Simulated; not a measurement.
**λ, α²F and ρ(T) of LaCuB in the AlB2 type**

How good a conductor is LaCuB in the AlB2 type when only phonons scatter, and how much computing does the answer need?

Program: an electronic-structure code. Level of theory: DFT PBE, scalar-relativistic, plane waves, PAW. Results are calculated unless marked as measured.

The structure was built from a prototype and need not be the compound's stable phase.

## (1) Set-up

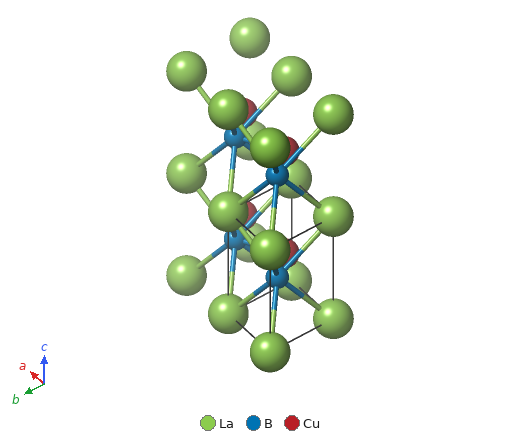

Start, viewed from a free direction; lanthanum green, boron blue, copper red. 2×1×2 cells are drawn. Bonds to atoms that aren't drawn are left out. Some periodic images of atoms are drawn too.

## (2) Relaxation

Lattice constant and positions set the bands and the force constants, so the cell is relaxed first.

File input.yaml:

```yaml
crystal:
  lattice:
    - [3.94268, 0.0, 0.0]
    - [-1.97134, 3.41446, 0.0]
    - [0.0, 0.0, 4.13982]
  atoms:
    - { symbol: La, position: [0.0, 0.0, 0.0] }
    - { symbol: B, position: [0.33333333, 0.66666667, 0.5] }
    - { symbol: Cu, position: [0.66666667, 0.33333333, 0.5] }
kpoints:
  mp_grid: { grid: [9, 9, 8] }
hamiltonian:
  xc: pbe
scf:
  occupations: { method: gaussian, width: 0.1 }
output:
  forces: true
  stress: true
  eigenvalues: true
relax:
  adjacent_minimum: "off"
  f_tol: 0.005
  max_steps: 80
  cell: { stress_tol: 0.05 }
```

On the command line:

```sh
> dft run input.yaml --threads 4 --pin off --max-ram 10240MiB --backend cpu --events-out ev --progress --plain --runs-dir out
```

Numbers of over 12 decimals in the logs are rounded to 6 here.

The program printed:

```text
Engine: dft, x86_64-unknown-linux-gnu
Pseudopotentials: kind: paw
Pseudopotential: La, paw, valence charge 11, recommended cutoff 420 eV (normal), La.paw
Pseudopotential: B, paw, valence charge 3, recommended cutoff 420 eV (normal), B.paw
Pseudopotential: Cu, paw, valence charge 19, recommended cutoff 420 eV (normal), Cu.paw
Functional definition: PBE
  parameter kappa = 0.804
  parameter beta = 0.066725
  exchange = pbe_x(kappa = kappa, mu = beta*pi^2/3)
  correlation = pbe_c(beta = beta)
Crystal: 3 atoms, lattice volume = 55.731 Å³
Basis set: ecut = 420 eV, 1105 PW (Γ), exchange–correlation on 54×54×60 points (8 copies of the dense FFT grid, shifted against one another)
Bands: 21, of which v1, the nominal top of the filled ones, is band 17 counted from 1 (16 counted from 0)
Symmetry: 12 space group operations
Space group: P-6m2 (ITA 187), of the structure as read, at distance tolerance 3.8e-5 Å
k-points: 60 of 648 (time reversal used)
Non-local potential: La, projectors of the file, l = 0: 3, l = 1: 2, l = 2: 2, l = 3: 3
Non-local potential: B, projectors of the file, l = 0: 2, l = 1: 2, l = 2: 1
Non-local potential: Cu, projectors of the file, l = 0: 3, l = 1: 2, l = 2: 3, l = 3: 1
PAW form: soft (Blöchl's): semilocal exchange-correlation on the pseudo side does not see the compensation charge
PAW one-centre angular grid: La, 590 points (default); XC on 64 Gauss nodes
PAW one-centre angular grid: B, 110 points (default); XC on 64 Gauss nodes
PAW one-centre angular grid: Cu, 590 points (default); XC on 64 Gauss nodes
Initial density: superposition of atomic densities (neutral atoms: chi_scale 0, normalization atom), corrected by the library's trained network
Initial wavefunctions: pseudopotential atomic-orbital guess
Functional: x = pbe(κ = 0.804, μ = 0.219515), c = pbe(β = 0.066725)
SCF iter   1: F=—  HF=-13031.116731 eV  |F-HF|=—  |Δ(HF+E_count)|=         —  Δρ=3.15e-3  dr2=8.61e-3  ethr=1.77e-3  ⟨swp⟩=4.3  Hψ=4904  notcnv=0
preconditioner: auto → Kerker (q_TF=auto, 2.500 Å⁻¹)  [metal: Δε(μ)=0.020 eV  Ē_g=8.151 eV  σ=0.100 eV  W_gap=0.11  n_scr=20 (ndim 8)  ℏωp=23.9 eV  f_vac=0.000  D(μ)=2.87/eV (n_scr^D=22)]
SCF iter   2: F=—  HF=-13031.115553 eV  |F-HF|=—  |Δ(HF+E_count)|=   1.18e-3  Δρ=1.83e-3  dr2=3.13e-3  ethr=2.61e-5  ⟨swp⟩=2.4  Hψ=2458  notcnv=0
SCF iter   3: F=—  HF=-13031.115191 eV  |F-HF|=—  |Δ(HF+E_count)|=   3.62e-4  Δρ=7.63e-4  dr2=2.92e-4  ethr=9.48e-6  ⟨swp⟩=2.2  Hψ=1809  notcnv=0  defer=2
SCF iter   4: F=—  HF=-13031.115153 eV  |F-HF|=—  |Δ(HF+E_count)|=   3.75e-5  Δρ=4.03e-4  dr2=8.42e-5  ethr=8.85e-7  ⟨swp⟩=2.1  Hψ=2030  notcnv=0
SCF iter   5: F=—  HF=-13031.115147 eV  |F-HF|=—  |Δ(HF+E_count)|=   6.14e-6  Δρ=9.14e-5  dr2=4.68e-6  ethr=2.55e-7  ⟨swp⟩=2.1  Hψ=1839  notcnv=0
SCF iter   6: F=—  HF=-13031.115147 eV  |F-HF|=—  |Δ(HF+E_count)|=   9.69e-8  Δρ=2.33e-5  dr2=4.33e-7  ethr=1.42e-8  ⟨swp⟩=2.6  Hψ=2190  notcnv=0
SCF iter   7: F=-13031.115147 eV  HF=-13031.115147 eV  |F-HF|=1.65e-9  |Δ(HF+E_count)|=   2.38e-8  Δρ=4.08e-6  dr2=1.02e-8  ethr=3.03e-10  ⟨swp⟩=6.3  Hψ=5408  notcnv=0
SCF 1 converged in 7 iterations: F = -13031.115147 eV  dr2 = 1.02e-8
  greatest PAW one-centre occupation: 1.000 electrons in one spin orbital (limit 2), on the Cu atom at site 2 (counted from 0), in its partial waves of l = 0
relax step   1: F+E_penalty+E_count = -13031.11514718 eV  Δ(F+E_penalty+E_count) = +0.000e0 eV  max|allowed force component| = 1.064e-16 eV/Å  Δτ_max = 0.0000 Å  P = -4.318 GPa  Ω = 55.731 Å³  (7 SCF iters, dr2 threshold 1.00e-7 eV, accepted)
Crystal: 3 atoms, lattice volume = 52.495 Å³
Basis set: ecut = 420 eV, 1033 PW (Γ), exchange–correlation on 54×54×60 points (8 copies of the dense FFT grid, shifted against one another)
Initial density: handed on by an earlier stage of this run
Initial wavefunctions: those handed on with the density
iter 1 solved again at ethr=1.63e-3 eV; its pass at ethr=3.10e-3 eV (dr2=5.38e-1 eV) is discarded
SCF iter   1: F=—  HF=-13031.260591 eV  |F-HF|=—  |Δ(HF+E_count)|=         —  Δρ=3.48e-2  dr2=5.41e-1  ethr=1.63e-3  ⟨swp⟩=1.0  Hψ=8826  notcnv=0
preconditioner: auto → Kerker (q_TF=auto, 2.525 Å⁻¹)  [metal: Δε(μ)=0.022 eV  Ē_g=8.135 eV  σ=0.100 eV  W_gap=0.12  n_scr=20 (ndim 8)  ℏωp=24.6 eV  f_vac=0.000  D(μ)=2.15/eV (n_scr^D=20)]
SCF iter   2: F=—  HF=-13031.200334 eV  |F-HF|=—  |Δ(HF+E_count)|=   6.03e-2  Δρ=5.01e-3  dr2=2.50e-2  ethr=1.63e-3  ⟨swp⟩=2.0  Hψ=1896  notcnv=0
SCF iter   3: F=—  HF=-13031.190928 eV  |F-HF|=—  |Δ(HF+E_count)|=   9.41e-3  Δρ=4.80e-3  dr2=1.84e-2  ethr=7.59e-5  ⟨swp⟩=2.0  Hψ=2369  notcnv=0  defer=1
SCF iter   4: F=—  HF=-13031.188011 eV  |F-HF|=—  |Δ(HF+E_count)|=   2.92e-3  Δρ=9.04e-4  dr2=6.33e-4  ethr=5.56e-5  ⟨swp⟩=2.0  Hψ=1565  notcnv=0  defer=4
SCF iter   5: F=—  HF=-13031.188197 eV  |F-HF|=—  |Δ(HF+E_count)|=   1.86e-4  Δρ=4.19e-4  dr2=7.32e-5  ethr=1.92e-6  ⟨swp⟩=2.0  Hψ=2203  notcnv=0  defer=5
SCF iter   6: F=—  HF=-13031.188218 eV  |F-HF|=—  |Δ(HF+E_count)|=   2.07e-5  Δρ=5.73e-5  dr2=2.99e-6  ethr=2.22e-7  ⟨swp⟩=2.0  Hψ=1655  notcnv=0  defer=5
SCF iter   7: F=-13031.188218 eV  HF=-13031.188218 eV  |F-HF|=3.18e-8  |Δ(HF+E_count)|=   3.16e-8  Δρ=1.35e-5  dr2=1.48e-7  ethr=9.09e-10  ⟨swp⟩=8.2  Hψ=7250  notcnv=0
SCF 2 converged in 7 iterations: F = -13031.188218 eV  dr2 = 1.48e-7
relax step   2: F+E_penalty+E_count = -13031.18821765 eV  Δ(F+E_penalty+E_count) = -7.307e-2 eV  max|allowed force component| = 2.035e-16 eV/Å  Δτ_max = 0.0000 Å  P = +0.600 GPa  Ω = 52.495 Å³  energy of the carried Pulay correction = +1.104e-3 eV  (7 SCF iters, dr2 threshold 3.00e-7 eV, accepted)
Crystal: 3 atoms, lattice volume = 52.496 Å³
Basis set: ecut = 420 eV, 1023 PW (Γ), exchange–correlation on 54×54×60 points (8 copies of the dense FFT grid, shifted against one another)
iter 1 solved again at ethr=5.87e-5 eV; its pass at ethr=3.10e-3 eV (dr2=1.94e-2 eV) is discarded
SCF iter   1: F=—  HF=-13031.206601 eV  |F-HF|=—  |Δ(HF+E_count)|=         —  Δρ=6.04e-3  dr2=1.94e-2  ethr=5.87e-5  ⟨swp⟩=1.7  Hψ=10159  notcnv=0
preconditioner: auto → Kerker (q_TF=auto, 2.525 Å⁻¹)  [metal: Δε(μ)=0.008 eV  Ē_g=8.263 eV  σ=0.100 eV  W_gap=0.04  n_scr=20 (ndim 8)  ℏωp=24.6 eV  f_vac=0.000  D(μ)=1.63/eV (n_scr^D=8)]
SCF iter   2: F=—  HF=-13031.204155 eV  |F-HF|=—  |Δ(HF+E_count)|=   2.45e-3  Δρ=1.87e-3  dr2=2.77e-3  ethr=5.87e-5  ⟨swp⟩=2.0  Hψ=1630  notcnv=0
SCF iter   3: F=—  HF=-13031.203428 eV  |F-HF|=—  |Δ(HF+E_count)|=   7.28e-4  Δρ=1.48e-3  dr2=1.59e-3  ethr=8.39e-6  ⟨swp⟩=2.0  Hψ=2028  notcnv=0
SCF iter   4: F=—  HF=-13031.203124 eV  |F-HF|=—  |Δ(HF+E_count)|=   3.03e-4  Δρ=3.22e-4  dr2=6.37e-5  ethr=4.81e-6  ⟨swp⟩=2.1  Hψ=1652  notcnv=0
SCF iter   5: F=—  HF=-13031.203144 eV  |F-HF|=—  |Δ(HF+E_count)|=   2.01e-5  Δρ=1.24e-4  dr2=7.80e-6  ethr=1.93e-7  ⟨swp⟩=2.0  Hψ=2110  notcnv=0
SCF iter   6: F=—  HF=-13031.203145 eV  |F-HF|=—  |Δ(HF+E_count)|=   4.23e-7  Δρ=3.26e-5  dr2=6.20e-7  ethr=2.36e-8  ⟨swp⟩=2.0  Hψ=1749  notcnv=0
SCF iter   7: F=-13031.203145 eV  HF=-13031.203145 eV  |F-HF|=2.38e-8  |Δ(HF+E_count)|=   1.20e-7  Δρ=1.12e-5  dr2=4.62e-8  ethr=9.09e-10  ⟨swp⟩=7.5  Hψ=6401  notcnv=0
SCF 3 converged in 7 iterations: F = -13031.203145 eV  dr2 = 4.62e-8
relax step   3: F+E_penalty+E_count = -13031.20314504 eV  Δ(F+E_penalty+E_count) = -1.493e-2 eV  max|allowed force component| = 1.002e-16 eV/Å  Δτ_max = 0.0000 Å  P = +0.474 GPa  Ω = 52.496 Å³  energy of the carried Pulay correction = +1.104e-3 eV  (7 SCF iters, dr2 threshold 3.00e-7 eV, accepted)
[...]
relax step   4: F+E_penalty+E_count = -13031.20503867 eV  Δ(F+E_penalty+E_count) = -1.894e-3 eV  max|allowed force component| = 1.712e-16 eV/Å  Δτ_max = 0.0000 Å  P = -0.084 GPa  Ω = 52.819 Å³  energy of the carried Pulay correction = +9.905e-4 eV  (7 SCF iters, dr2 threshold 3.00e-7 eV, accepted)
[...]
relax step   5: F+E_penalty+E_count = -13031.20507110 eV  Δ(F+E_penalty+E_count) = -3.242e-5 eV  max|allowed force component| = 2.251e-16 eV/Å  Δτ_max = 0.0000 Å  P = +0.001 GPa  Ω = 52.770 Å³  energy of the carried Pulay correction = +1.008e-3 eV  (6 SCF iters, dr2 threshold 2.54e-8 eV, accepted)
Initial wavefunctions: pseudopotential atomic-orbital guess (no wavefunctions were taken with the density)
iter 1 solved again at ethr=4.96e-8 eV; its pass at ethr=3.10e-3 eV (dr2=1.64e-5 eV) is discarded
SCF iter   1: F=—  HF=-13031.203963 eV  |F-HF|=—  |Δ(HF+E_count)|=         —  Δρ=2.36e-4  dr2=1.19e-6  ethr=4.96e-8  ⟨swp⟩=3.9  Hψ=9053  notcnv=0
preconditioner: auto → Kerker (q_TF=auto, 2.523 Å⁻¹)  [metal: Δε(μ)=0.040 eV  Ē_g=8.288 eV  σ=0.100 eV  W_gap=0.22  n_scr=20 (ndim 8)  ℏωp=24.5 eV  f_vac=0.000  D(μ)=1.68/eV (n_scr^D=8)]
SCF iter   2: F=—  HF=-13031.204117 eV  |F-HF|=—  |Δ(HF+E_count)|=   1.54e-4  Δρ=1.41e-4  dr2=2.45e-6  ethr=3.61e-9  ⟨swp⟩=2.0  Hψ=2238  notcnv=0
SCF iter   3: F=—  HF=-13031.204153 eV  |F-HF|=—  |Δ(HF+E_count)|=   3.54e-5  Δρ=3.60e-5  dr2=4.45e-8  ethr=3.61e-9  ⟨swp⟩=2.0  Hψ=1655  notcnv=0
SCF iter   4: F=—  HF=-13031.204155 eV  |F-HF|=—  |Δ(HF+E_count)|=   2.83e-6  Δρ=2.30e-6  dr2=6.99e-10  ethr=1.35e-10  ⟨swp⟩=2.0  Hψ=2244  notcnv=0
SCF iter   5: F=—  HF=-13031.204155 eV  |F-HF|=—  |Δ(HF+E_count)|=   1.02e-8  Δρ=1.46e-6  dr2=5.14e-10  ethr=2.12e-12  ⟨swp⟩=3.0  Hψ=2466  notcnv=0
SCF iter   6: F=-13031.204155 eV  HF=-13031.204155 eV  |F-HF|=5.46e-12  |Δ(HF+E_count)|=   1.24e-9  Δρ=1.92e-7  dr2=2.14e-11  ethr=1.00e-12  ⟨swp⟩=5.5  Hψ=6991  notcnv=0
SCF 6 converged in 6 iterations: F = -13031.204155 eV  dr2 = 2.14e-11
relax step   6: F+E_penalty+E_count = -13031.20415540 eV  Δ(F+E_penalty+E_count) = +9.157e-4 eV  max|allowed force component| = 2.529e-16 eV/Å  Δτ_max = 0.0000 Å  P = +0.003 GPa  Ω = 52.770 Å³  stress off target by 1.61e-2 GPa  SCF on the basis re-selected at this cell (its energy is not comparable with the rows above)  (6 SCF iters)
basis re-selected at this cell: Δ(F+E_penalty+E_count) = +9.157e-4 eV, ΔP = +0.002 GPa vs the last step (what re-selecting the basis moved, of the pressure what is left beyond the Pulay correction that the steps carried, after the strain that the cell walked since its last selection, with what the two solves' SCF thresholds leave and, on support functions, any second-order correction that the steps lacked; it is no m [...]
SCF converged after 6 iterations
Free energy (F): -13031.204155 eV
Harris-Foulkes:  -13031.204155 eV  (|F-HF|=5.46e-12)
Internal energy: -13031.195767 eV  (E = F + TS)
E sigma→0 (E₀):  -13031.199961 eV
Entropy (-TS):   -0.008389 eV (-2.796 meV/atom)
Fermi energy:    12.624190 eV
--- Per-component energies (eV) ---
  E_band       = -447.192559
  E_kinetic    = 536.075296
  E_local      = -5789.102269  (includes V_loc(G=0)·N_el)
  E_nonlocal   = 490.258643
  E_hartree    = 2561.610945
  E_xc         = -260.718087
  E_vxc        = -300.905993  (∫ρ·V_xc dr)
  E_paw        = -7151.619624  (= ΣΔE_a)
  E_vpaw       = -506.740220  (= ΣTr[D̂ρ^β])
  E_aug_tail   = 0.000301  (compensation charges beyond the density's cutoff)
  E_ewald      = -3417.700972
  E_smearing   = -0.008389  (= −TS)
  E_closure    = 0.000000  (closes the sum)
  Σ components = -13031.204155   (vs F -13031.204155, Δ=0.00e0)
--- Forces (eV/Å), atoms counted from 1 ---
  atom   1  La     0.00000000    -0.00000000     0.00000000
  atom   2  B      0.00000000     0.00000000    -0.00000000
  atom   3  Cu    -0.00000000     0.00000000     0.00000000
  max |Σ_I F_I| component: 3.52e-16 eV/Å
--- Stress (GPa, compression-positive) ---
       -0.003576       0.000000      -0.000000
        0.000000      -0.003576       0.000000
       -0.000000       0.000000       0.016081
  P = ⅓ Tr σ = 0.0030 GPa (0.030 kbar)
--- Band table (eV; the first three rows and the last of 60) ---
  k-point 0: bands = [... 13 lower, 9.3365, 12.7558, 12.8451, 13.2274, 13.2274, 14.4071, 15.2610, 15.2610]
  k-point 1: bands = [... 13 lower, 9.3372, 11.9963, 13.3229, 13.3229, 13.4478, 14.3982, 15.2466, 15.2466]
  k-point 2: bands = [... 13 lower, 9.3299, 11.0487, 13.5922, 13.5922, 14.0548, 14.3904, 15.1929, 15.1929]
  k-point 59: bands = [... 13 lower, 9.3800, 9.9418, 11.8910, 12.4081, 13.2726, 14.9008, 15.2747, 15.2961]
--- Relaxed structure (5 steps of the walk, 5 accepted, 1 SCFs on fresh bases) ---
  F+E_penalty+E_count = -13031.20415540 eV   max|allowed force component| = 2.529e-16 eV/Å   (the final SCF, on the basis selected at the relaxed cell)
  cell:  # Å, volume = 52.7699 Å³
    - [3.784800, 0, 0.0]
    - [-1.892400, 3.277733, 0.0]
    - [0.0, 0.0, 4.253729]
  atoms:
    - { symbol: La, position: [0, 0, 0.0] }
    - { symbol: B, position: [0.333333, 0.666667, 0.5] }
    - { symbol: Cu, position: [0.666667, 0.333333, 0.5] }
```

Elapsed: 15 s, on 4 threads of Intel Xeon 6975P-C (Granite Rapids), shared host; peak memory 0.52 GiB; 56 s of CPU time.

The steps of the relaxation:

```csv
step,energy less that of the first step (eV),largest force component (eV/Å),pressure (GPa),volume (Å³)
1,0.0000,0.0000,-4.32,55.73
2,-0.0731,0.0000,0.60,52.49
3,-0.0880,0.0000,0.47,52.50
4,-0.0899,0.0000,-0.08,52.82
5,-0.0899,0.0000,0.00,52.77
6*,-0.0890,0.0000,0.00,52.77
```

Relaxation steps marked * repeat the geometry before them on a plane-wave basis chosen anew for their cell, so energy and pressure can jump there.

The run keeps the 12 symmetry operations that it works with, so distortions that break them were not tested.

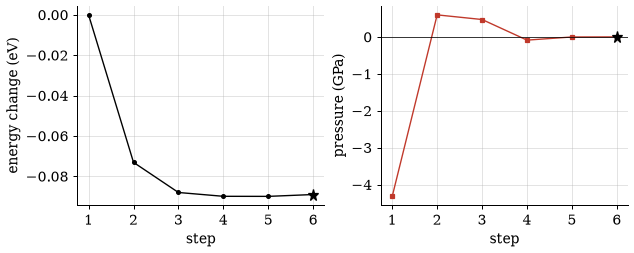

Energy and pressure along the relaxation. Stars mark steps on a basis chosen anew.

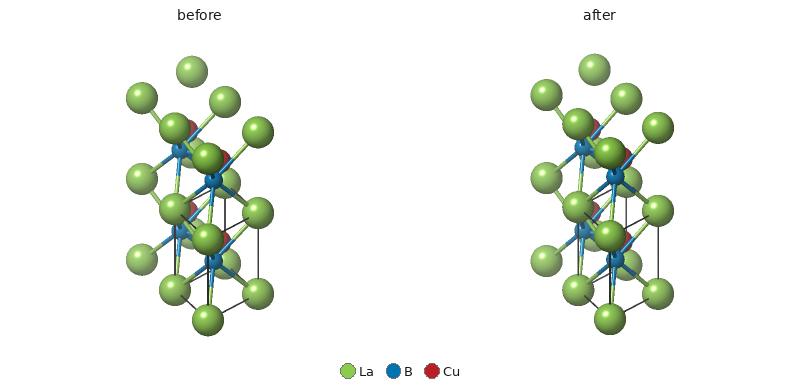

Before and after, at one scale. Bonds to atoms that aren't drawn are left out.

```csv
"conventional cell, symmetrised",before,after,change
a (Å),3.943,3.785,-4.0 %
b (Å),3.943,3.785,-4.0 %
c (Å),4.140,4.254,+2.8 %
volume (Å³/atom),18.58,17.59,-5.3 %
```

The relaxed structure:

```
La B Cu
1.0
     3.78480    0.00000    0.00000
    -1.89240    3.27773    0.00000
     0.00000    0.00000    4.25373
La B Cu
1 1 1
Direct
  0.00000 0.00000 0.00000
  0.33333 0.66667 0.50000
  0.66667 0.33333 0.50000
```

Numbers from this step:

```yaml
pressure: 0.002976 GPa
volume_per_atom: 17.59 Å³/atom
metallic_on_mesh: yes
gap_on_the_k_mesh: 0 eV
```

The largest force is now zero by symmetry and the largest stress component 0.016 GPa.

## (3) Relaxing tightly for phonons

No force is left; the cell is relaxed once more with another smearing and tight thresholds.

File input.yaml:

```yaml
crystal:
  lattice:
    - [3.7847996803, 0.0, 0.0]
    - [-1.8923998402, 3.2777326714, 0.0]
    - [0.0, 0.0, 4.2537289292]
  atoms:
    - { symbol: La, position: [0.0, 0.0, 0.0] }
    - { symbol: B, position: [0.3333333333, 0.6666666667, 0.5] }
    - { symbol: Cu, position: [0.6666666667, 0.3333333333, 0.5] }
kpoints:
  mp_grid: { grid: [9, 9, 6] }
hamiltonian:
  xc: pbe
scf:
  occupations: { method: methfessel_paxton, width: 0.2 }
output:
  forces: true
  stress: true
  eigenvalues: true
relax:
  adjacent_minimum: "off"
  f_tol: 0.001
  max_steps: 60
  cell: { stress_tol: 0.01 }
```

The program printed:

```text
[the first part of the log is left out]
  E_vxc        = -300.864081  (∫ρ·V_xc dr)
  E_paw        = -7151.639934  (= ΣΔE_a)
  E_vpaw       = -506.769695  (= ΣTr[D̂ρ^β])
  E_aug_tail   = 0.000278  (compensation charges beyond the density's cutoff)
  E_ewald      = -3416.501957
  E_smearing   = 0.001628  (= −TS)
  E_closure    = -0.000000  (closes the sum)
  Σ components = -13031.192470   (vs F -13031.192470, Δ=0.00e0)
[...]
--- Stress (GPa, compression-positive) ---
        0.000511       0.000000       0.000000
       -0.000000       0.000511       0.000000
        0.000000       0.000000       0.000882
  P = ⅓ Tr σ = 0.0006 GPa (0.006 kbar)
--- Band table (eV; the first three rows and the last of 48) ---
[...]
--- Relaxed structure (5 steps of the walk, 4 accepted, 1 SCFs on fresh bases) ---
[...]
cell:  # Å, volume = 52.8390 Å³
    - [3.789369, 2.89023295830865e-11, 0.0]
    - [-1.894685, 3.281690, 0.0]
    - [0.0, 0.0, 4.249031]
  atoms:
    - { symbol: La, position: [0, 0, 0.0] }
    - { symbol: B, position: [0.333333, 0.666667, 0.5] }
    - { symbol: Cu, position: [0.666667, 0.333333, 0.5] }
```

Wall time 10 s (4 threads); peak memory 0.52 GiB; 38 s of CPU time.

Step by step:

```csv
step,energy less that of the first step (eV),largest force component (eV/Å),pressure (GPa),volume (Å³)
1,0.0000,0.0000,0.12,52.77
2,-0.0001,0.0000,0.04,52.82
3,-0.0001,0.0000,0.01,52.83
4,-0.0001,0.0000,-0.01,52.85
5,-0.0001,0.0000,0.00,52.84
6,-0.0001,0.0000,0.00,52.84
```

The log counts 1 steps on a newly chosen plane-wave basis, not all of them marked here; energy and pressure can jump at such steps. Relaxation step 4 was tried and not accepted.

```csv
"conventional cell, symmetrised",before,after,change
a (Å),3.785,3.789,+0.1 %
b (Å),3.785,3.789,+0.1 %
c (Å),4.254,4.249,-0.1 %
volume (Å³/atom),17.59,17.61,+0.1 %
```

The relaxed structure:

```
La B Cu
1.0
     3.78937    0.00000    0.00000
    -1.89468    3.28169    0.00000
     0.00000    0.00000    4.24903
La B Cu
1 1 1
Direct
  0.00000 0.00000 0.00000
  0.33333 0.66667 0.50000
  0.66667 0.33333 0.50000
```

This step gave:

| Item | Value |
| --- | --- |
| pressure | 6.34e-4 GPa |
| volume per atom | 17.61 Å³/atom |

The largest force is now zero by symmetry and the largest stress component 8.8e-4 GPa, small enough for phonons.

(Part 1 of 3 ends here.)

[Logs are printed without paths, hosts, clocks, repeated set-up lines and the standing remarks that a program may print on its own settings, such as how far it seeks lower states.]

[Hosts, paths, dates, database ids (printed as entryN), source tags and the programs' standing remarks are cut or masked in the printed files.]
